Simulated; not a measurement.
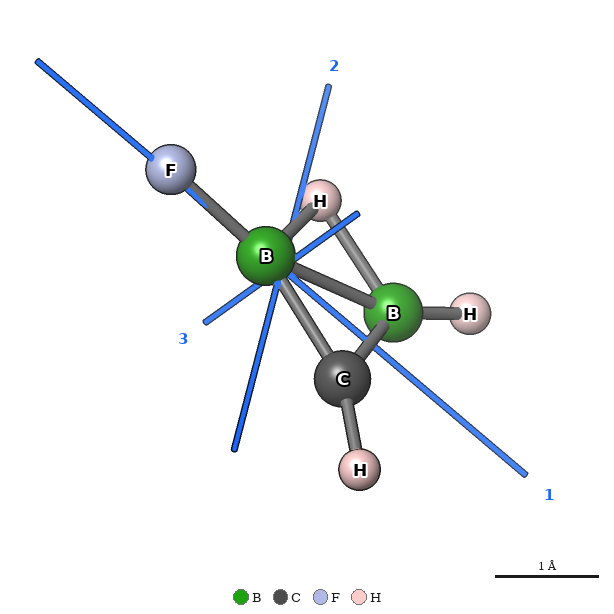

The three principal axes of inertia are drawn and numbered. Atoms fade into the background with distance from the viewer. The computed structure is the end point of a PBE0-D4/def2-TZVP optimisation. No frequency run is at hand to confirm it as a minimum. Masses are those of the most abundant isotopes; constants are for the rigid equilibrium geometry.

Which line is the a axis (least moment of inertia), which b and which c?

a is line 1, b is line 2, c is line 3; the moments are 18.2, 85.5, 104 u Å².

Classify the rotor and give the rotational constants (MHz).

An asymmetric top (Cs): A = 27796, B = 5910, C = 4874 MHz. Ray's parameter κ is −0.91, close to the prolate limit.

Cost: the PBE0-D4/def2-TZVP run behind this (7 atoms in its input) took 11 s on 2 threads of Intel Xeon 6975P-C. The host was shared with other jobs. The program was a development build.
